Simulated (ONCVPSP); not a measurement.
# Nd: pseudopotential generation

System: neodymium (Nd, Z = 60), core [Kr] 4d10, reference valence 4f4 5s2 5p6 6s1 (an ion of charge +1), valence charge 14.
Method: ONCV potential, PBE, scalar-relativistic, made with ONCVPSP 4.0.1.

Summary:

- outcome: generated
- cutoffs needed: 45 Ha and 49 Ha (the cutoffs at which the residual kinetic energy of the hardest occupied pseudo-wave falls to 1 and 0.1 mHa per electron)
- ghost test: no bound ghost flagged; GHOST(+) flagged for s at 2.31 eV, p at 172.0 eV
- largest excitation error: +272 meV (all-electron minus pseudo) for 4f3 5s2 5p6 6s0, out of 4 test configurations
- range over which the phases arctan(r R′/R) at the test radius agree within 0.05 rad (a looser test near the poles than one of phase shifts): s: over the whole range computed; p: up to about 4.1 Ha; d: over the whole range computed; f: over the whole range computed
- hardware: 1 CPU thread, shared host
- wall time: 9.1 s

Notes:

Warnings of the program, in the generation or the tests: wellstate: moderately localized bound state found for n= 5 l= 2.

Input:
```
# ATOM AND REFERENCE CONFIGURATION
# atsym  z   nc   nv     iexc    psfile
  Nd 60.00    9    4        4      upf
#
#   n    l    f
    1    0    2.00
    2    0    2.00
    2    1    6.00
    3    0    2.00
    3    1    6.00
    3    2   10.00
    4    0    2.00
    4    1    6.00
    4    2   10.00
    4    3    4.00
    5    0    2.00
    5    1    6.00
    6    0    1.00
#
# PSEUDOPOTENTIAL AND OPTIMIZATION
# lmax
    3
#
#   l,   rc,      ep,       ncon, nbas, qcut
    0    2.35    0.00    4    7    6.80
    1    1.70    0.00    4    7    5.50
    2    1.95    0.45    3    7    5.70
    3    1.65    0.00    3    7   10.40
#
# LOCAL POTENTIAL
# lloc, lpopt,  rc(5),   dvloc0
    4    5    1.35    0.00
#
# VANDERBILT-KLEINMAN-BYLANDER PROJECTORs
# l, nproj, debl
    0    2    1.00
    1    2    2.20
    2    3    3.30
    3    2    2.50
#
# MODEL CORE CHARGE
# icmod, fcfact, rcfact
    0    0.00    0.00
#
# LOG DERIVATIVE ANALYSIS
# epsh1, epsh2, depsh
   -3.00    5.00    0.02
#
# OUTPUT GRID
# rlmax, drl
    6.00    0.01
#
# TEST CONFIGURATIONS
# ncnf
    4
# nvcnf
#   n    l    f
    4
    4    3    4.00
    5    0    2.00
    5    1    6.00
    6    0    2.00
#
    4
    4    3    4.00
    5    0    2.00
    5    1    6.00
    6    0    0.00
#
    4
    4    3    3.00
    5    0    2.00
    5    1    6.00
    6    0    0.00
#
    5
    4    3    4.00
    5    0    2.00
    5    1    6.00
    6    0    1.00
    6    1    1.00
#
```

Launched with:
```bash
oncvpsp.x < Nd.dat > Nd.out
```

Log (extracts):
```
ONCVPSP  (Optimized Norm-Conservinng Vanderbilt PSeudopotential)
scalar-relativistic version 4.0.1

#   n    l    f        energy (Ha)
    1    0    2.00    -1.5952775E+03
    2    0    2.00    -2.5820595E+02
    2    1    6.00    -2.3083182E+02
    3    0    2.00    -5.6187165E+01
    3    1    6.00    -4.7555448E+01
    3    2   10.00    -3.5586159E+01
    4    0    2.00    -1.1346631E+01
    4    1    6.00    -8.5203207E+00
    4    2   10.00    -4.5041025E+00
    4    3    4.00    -2.8104706E-01
    5    0    2.00    -1.7063166E+00
    5    1    6.00    -1.0305730E+00
    6    0    1.00    -3.0128733E-01

Reference configufation results
  iterations    32
  all-electron total energy (Ha)   -9.62377116D+03

Begin loop to  construct optimized pseudo wave functions
and semi-local pseudopoentials for all angular momenta

Calculating optimized projector #   1

 for l=   0

    Fraction of norm inside rc  0.947456
    Optimizing pswf for qcut=   6.80 a_B^-1,  ecut=  23.15 Ha
    Residual kinetic energy error=  3.42D-08 Ha

    Energy error per electron        Cutoff
         Ha          eV             Ha
         0.01000     0.27211        9.89
         0.00100     0.02721       13.19
         0.00010     0.00272       15.97
         0.00001     0.00027       18.35

Calculating optimized projector #   2

 for l=   0

    Fraction of norm inside rc  0.075356
    Optimizing pswf for qcut=   6.80 a_B^-1,  ecut=  23.15 Ha
    Residual kinetic energy error=  1.13D-08 Ha

    Energy error per electron        Cutoff
         Ha          eV             Ha
         0.01000     0.27211        7.67
         0.00100     0.02721       11.66
         0.00010     0.00272       14.88
         0.00001     0.00027       17.48

   Wellstate for l =  1  n =  7
     eigenvalue =   1.1694
     asymptotic potential =   1.6694
     half-point radius =  4.1583

Calculating optimized projector #   1

 for l=   1

    Fraction of norm inside rc  0.530963
    Optimizing pswf for qcut=   5.51 a_B^-1,  ecut=  15.19 Ha
    Residual kinetic energy error=  8.95D-04 Ha

    Energy error per electron        Cutoff
         Ha          eV             Ha
         0.01000     0.27211       10.49
         0.00100     0.02721       14.98
         0.00010     0.00272       42.60
         0.00001     0.00027       52.25

Calculating optimized projector #   2

 for l=   1

    Fraction of norm inside rc  0.071761
    Optimizing pswf for qcut=   5.51 a_B^-1,  ecut=  15.19 Ha
    Residual kinetic energy error=  7.66D-04 Ha

    Energy error per electron        Cutoff
         Ha          eV             Ha
         0.01000     0.27211        9.65
         0.00100     0.02721       14.69
         0.00010     0.00272       26.60
         0.00001     0.00027       49.22

WARNING wellstate: moderately localized bound state found for n= 5 l=  2
WARNING scattering state with energy  0.05000000
WARNING will be used for the first projector

   Wellstate for l =  2  n =  6
     eigenvalue =   0.0500
     asymptotic potential =   0.5500
     half-point radius =  8.8715

   Wellstate for l =  2  n =  7
     eigenvalue =   3.3500
     asymptotic potential =   3.8500
     half-point radius =  3.1979

   Wellstate for l =  2  n =  8
     eigenvalue =   6.6500
     asymptotic potential =   7.1500
     half-point radius =  3.0859

Calculating optimized projector #   1

 for l=   2

    Fraction of norm inside rc  0.095704
    Optimizing pswf for qcut=   5.70 a_B^-1,  ecut=  16.26 Ha
    Residual kinetic energy error=  1.35D-06 Ha

    Energy error per electron        Cutoff
         Ha          eV             Ha
         0.01000     0.27211        4.23
         0.00100     0.02721        6.19
         0.00010     0.00272        7.72
         0.00001     0.00027       13.07

Calculating optimized projector #   2

 for l=   2

    Fraction of norm inside rc  0.115690
    Optimizing pswf for qcut=   5.70 a_B^-1,  ecut=  16.26 Ha
    Residual kinetic energy error=  7.75D-06 Ha

    Energy error per electron        Cutoff
         Ha          eV             Ha
         0.01000     0.27211        8.17
         0.00100     0.02721       11.00
         0.00010     0.00272       14.08
         0.00001     0.00027       16.87

Calculating optimized projector #   3

 for l=   2

    Fraction of norm inside rc  0.116741
    Optimizing pswf for qcut=   5.70 a_B^-1,  ecut=  16.26 Ha
    Residual kinetic energy error=  3.85D-03 Ha

    Energy error per electron        Cutoff
         Ha          eV             Ha
         0.01000     0.27211       12.62
         0.00100     0.02721       19.50
         0.00010     0.00272       56.87
         0.00001     0.00027      105.89

   Wellstate for l =  3  n =  6
     eigenvalue =   2.2190
     asymptotic potential =   2.7190
     half-point radius =  3.3190

Calculating optimized projector #   1

 for l=   3

    Fraction of norm inside rc  0.837935
    Optimizing pswf for qcut=  10.39 a_B^-1,  ecut=  54.01 Ha
    Residual kinetic energy error=  8.34D-06 Ha

    Energy error per electron        Cutoff
         Ha          eV             Ha
         0.01000     0.27211       39.08
         0.00100     0.02721       44.75
         0.00010     0.00272       49.04
         0.00001     0.00027       54.45

Calculating optimized projector #   2

 for l=   3

    Fraction of norm inside rc  0.131858
    Optimizing pswf for qcut=  10.39 a_B^-1,  ecut=  54.01 Ha
    Residual kinetic energy error=  3.63D-05 Ha

    Energy error per electron        Cutoff
         Ha          eV             Ha
         0.01000     0.27211       40.64
         0.00100     0.02721       46.64
         0.00010     0.00272       52.09
         0.00001     0.00027       98.43

Construct Vanderbilt / Kleinmman-Bylander projectors

B matrix Hermiticity error, ll=   0
   1   2    1.0797E-04

  Orthonormal projector coefficients  9.1426E+00  9.1587E-01

B matrix Hermiticity error, ll=   1
   1   2   -2.0038E-04

  Orthonormal projector coefficients  8.1112E+00  1.0748E+00

B matrix Hermiticity error, ll=   2
   1   2    1.3852E-04
   1   3   -1.7176E-04
   2   3    2.6467E-04

  Orthonormal projector coefficients  6.6619E+00  1.6979E+00  2.3508E-01

B matrix Hermiticity error, ll=   3
   1   2   -3.3769E-04

  Orthonormal projector coefficients -9.8396E+00 -3.3118E+00

Pseudoatom total energy  -55.531188

Diagnostic tests using Vanderbilt-Kleinman-Bylander pseudopotentials
  1 or more projectors used as specified by nproj input data

   l    rcore       rmatch      e in        delta e   norm test  slope test

   0   2.3517021   2.4231049  -1.7063166   0.0000000   1.0001033   1.0000981
   0   2.3517021   2.4231049  -0.3012873   0.0000011   1.0000264   1.0000264

   1   1.7025166   1.7542087  -1.0305730  -0.0000062   1.0000797   1.0001024
   1   1.7025166   1.7542087   1.1694270   0.0000015   1.0003595   1.0003595

   2   1.9536416   2.0129584   0.0500000   0.0000205   1.0001168   1.0001168
   2   1.9536416   2.0129584   3.3500000   0.0000068   1.0003186   1.0003186
   2   1.9536416   2.0129584   6.6500000   0.0004472   1.0003969   1.0003969

   3   1.6523477   1.7025166  -0.2810471  -0.0000171   1.0001448   1.0001047
   3   1.6523477   1.7025166   2.2189529  -0.0001570   1.0002286   1.0002286

 Testing for bound ghosts
   n   l    E NL Schr. Eq   E Basis Diag.   E Cutoff

   1   0       -1.706317       -1.706315     34.44
   2   0       -0.301286       -0.283909     34.44

   2   1       -1.030579       -1.029875     76.46

   3   2       -0.268840       -0.253082     90.11

   4   3       -0.281064       -0.279447    108.56

 Testing for highly-localized positive-energy ghosts
       l    <radius>/rc     E Basis Diag.   E Cutoff

       0        0.162887        0.084988     34.44  WARNING - GHOST(+)

       1        0.785635        6.321645     76.46  WARNING - GHOST(+)

Test configuration 0

   n   l     f        eae           eps        diff
   1   0  2.0000-1595.27747701
   2   0  2.0000 -258.20594581
   2   1  6.0000 -230.83182339
   3   0  2.0000  -56.18716517
   3   1  6.0000  -47.55544773
   3   2 10.0000  -35.58615903
   4   0  2.0000  -11.34663090
   4   1  6.0000   -8.52032069
   4   2 10.0000   -4.50410251
   4   3  4.0000   -0.28104706   -0.28106419   -1.71D-05
   5   0  2.0000   -1.70631656   -1.70631652    4.00D-08
   5   1  6.0000   -1.03057301   -1.03057923   -6.22D-06
   6   0  1.0000   -0.30128733   -0.30128623    1.10D-06

    Total energies and differences
      AE_ref= -9.62377116D+03  AE_tst= -9.62377116D+03  dif=  0.00D+00
      PS_ref= -5.55311878D+01  PS_tst= -5.55311878D+01  dif=  1.28D-12
      PSP excitation error= -1.28D-12

Test configuration 1

   n   l     f        eae           eps        diff
   1   0  2.0000-1595.05963554
   2   0  2.0000 -257.98917174
   2   1  6.0000 -230.61490311
   3   0  2.0000  -55.97180871
   3   1  6.0000  -47.34006124
   3   2 10.0000  -35.37064077
   4   0  2.0000  -11.13077455
   4   1  6.0000   -8.30426339
   4   2 10.0000   -4.28771236
   4   3  4.0000   -0.06437669   -0.06389872    4.78D-04
   5   0  2.0000   -1.48702078   -1.48731602   -2.95D-04
   5   1  6.0000   -0.81176856   -0.81198730   -2.19D-04
   6   0  2.0000   -0.12869980   -0.12873867   -3.89D-05

    Total energies and differences
      AE_ref= -9.62377116D+03  AE_tst= -9.62398475D+03  dif= -2.14D-01
      PS_ref= -5.55311878D+01  PS_tst= -5.57443844D+01  dif= -2.13D-01
      PSP excitation error= -3.92D-04

Test configuration 2

   n   l     f        eae           eps        diff
   1   0  2.0000-1595.53513128
   2   0  2.0000 -258.46193054
   2   1  6.0000 -231.08799272
   3   0  2.0000  -56.44119771
   3   1  6.0000  -47.80951793
   3   2 10.0000  -35.84041023
   4   0  2.0000  -11.60115973
   4   1  6.0000   -8.77507814
   4   2 10.0000   -4.75921651
   4   3  4.0000   -0.53560608   -0.53644148   -8.35D-04
   5   0  2.0000   -1.96352089   -1.96331655    2.04D-04
   5   1  6.0000   -1.28557034   -1.28538890    1.81D-04

    Total energies and differences
      AE_ref= -9.62377116D+03  AE_tst= -9.62337475D+03  dif=  3.96D-01
      PS_ref= -5.55311878D+01  PS_tst= -5.51347038D+01  dif=  3.96D-01
      PSP excitation error= -7.05D-05

Test configuration 3

   n   l     f        eae           eps        diff
   1   0  2.0000-1596.16804865
   2   0  2.0000 -259.11780044
   2   1  6.0000 -231.74043302
   3   0  2.0000  -57.12850911
   3   1  6.0000  -48.49611861
   3   2 10.0000  -36.52426469
   4   0  2.0000  -12.26811252
   4   1  6.0000   -9.43552955
   4   2 10.0000   -5.40785391
   4   3  3.0000   -1.13125752   -1.10878992    2.25D-02
   5   0  2.0000   -2.47858076   -2.48304436   -4.46D-03
   5   1  6.0000   -1.76578869   -1.76633156   -5.43D-04

    Total energies and differences
      AE_ref= -9.62377116D+03  AE_tst= -9.62254977D+03  dif=  1.22D+00
      PS_ref= -5.55311878D+01  PS_tst= -5.43198260D+01  dif=  1.21D+00
      PSP excitation error=  1.00D-02

Test configuration 4

   n   l     f        eae           eps        diff
   1   0  2.0000-1595.10327604
   2   0  2.0000 -258.03234992
   2   1  6.0000 -230.65812749
   3   0  2.0000  -56.01430749
   3   1  6.0000  -47.38257259
   3   2 10.0000  -35.41322632
   4   0  2.0000  -11.17366323
   4   1  6.0000   -8.34726653
   4   2 10.0000   -4.33091136
   4   3  4.0000   -0.10778409   -0.10764969    1.34D-04
   5   0  2.0000   -1.53230582   -1.53241189   -1.06D-04
   5   1  6.0000   -0.85655111   -0.85660494   -5.38D-05
   6   0  1.0000   -0.15305439   -0.15306069   -6.31D-06
   6   1  1.0000   -0.06541227   -0.06541739   -5.12D-06

    Total energies and differences
      AE_ref= -9.62377116D+03  AE_tst= -9.62389891D+03  dif= -1.28D-01
      PS_ref= -5.55311878D+01  PS_tst= -5.56588114D+01  dif= -1.28D-01
      PSP excitation error= -1.20D-04
```

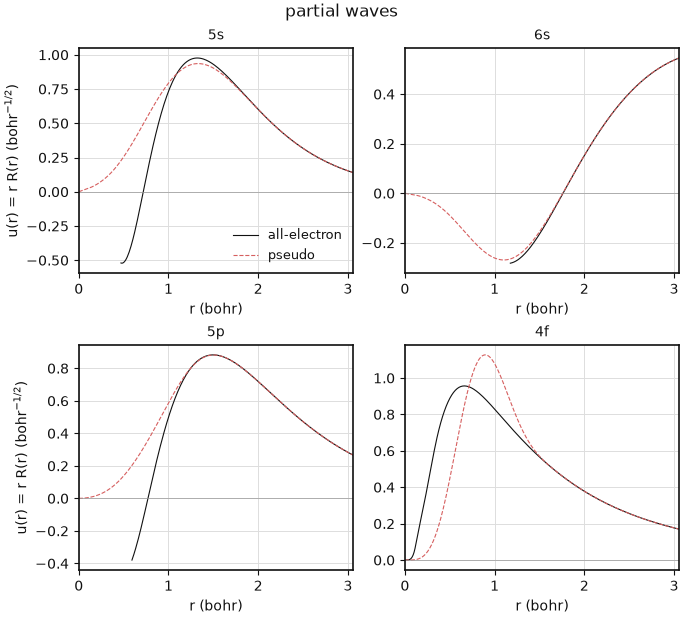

**Figure 1.** All-electron valence functions (solid) with their pseudo partners (dashed). The innermost oscillations of some all-electron curves aren't drawn. Reference configuration 4f4 5s2 5p6 6s1.

- Matching radii: 5s at 2.35 bohr; 6s at 2.35 bohr; 5p at 1.70 bohr; 4f at 1.65 bohr. The curves merge smoothly, so the plot gives these only roughly.
- Nodes of the pseudo-waves: 5s has no node; 6s has a node at about 1.8 bohr; 5p has no node; 4f has no node. A node in 6s is expected, since a lower shell of the same l is also in the valence and the two must stay orthogonal.

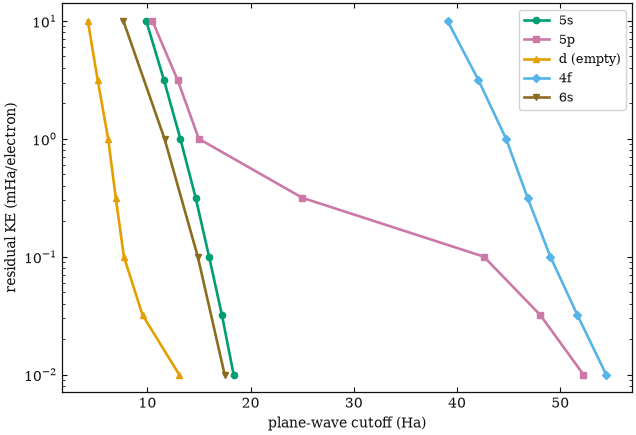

**Figure 2.** Residual kinetic energy of the pseudo-waves (the first of each channel, and further valence shells) beyond the plane-wave cutoff, as the generator prints it.

- Cutoffs for 1 mHa per electron: 4f: 45 Ha; 5p: 15 Ha; 5s: 13 Ha; 6s: 12 Ha; d (empty): 6.2 Ha.
- Cutoffs for the occupied states: 45 Ha for 1 mHa and 49 Ha for 0.1 mHa per electron. The first is set by 4f.
- Hardest wave at 1 mHa per electron: 4f, with rc = 1.65 bohr and qcut = 10.4 1/bohr. The optimisation minimises, but can't always remove, the kinetic energy above qcut²/2 = 54.1 Ha, and a larger rc would as a rule soften the wave at some cost in transferability.

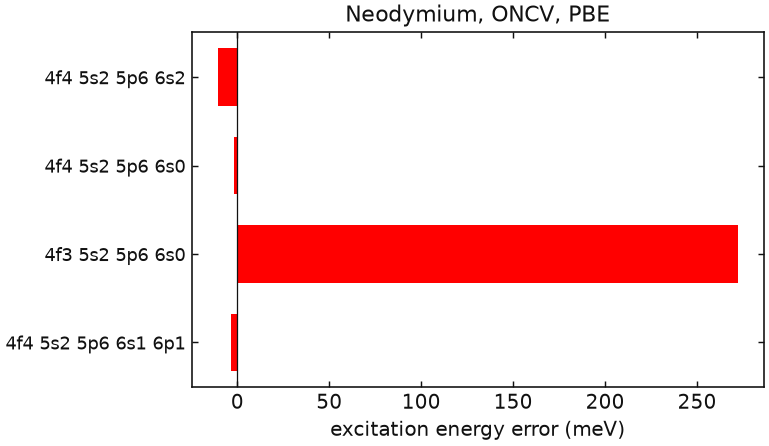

**Figure 3.** Errors, all-electron minus pseudo, of the energies of valence configurations relative to the unpolarised reference 4f4 5s2 5p6 6s1.

- Worst configuration: 4f3 5s2 5p6 6s0 (charge +3): the error is +272 meV on an all-electron energy of +33.23 eV relative to the reference, or 0.82 %.
- Configurations within 10 meV and within 50 meV: 2 and 3 of 4.
- Errors in meV: 4f4 5s2 5p6 6s2: -11; 4f4 5s2 5p6 6s0: -1.9; 4f3 5s2 5p6 6s0: +272; 4f4 5s2 5p6 6s1 6p1: -3.3.
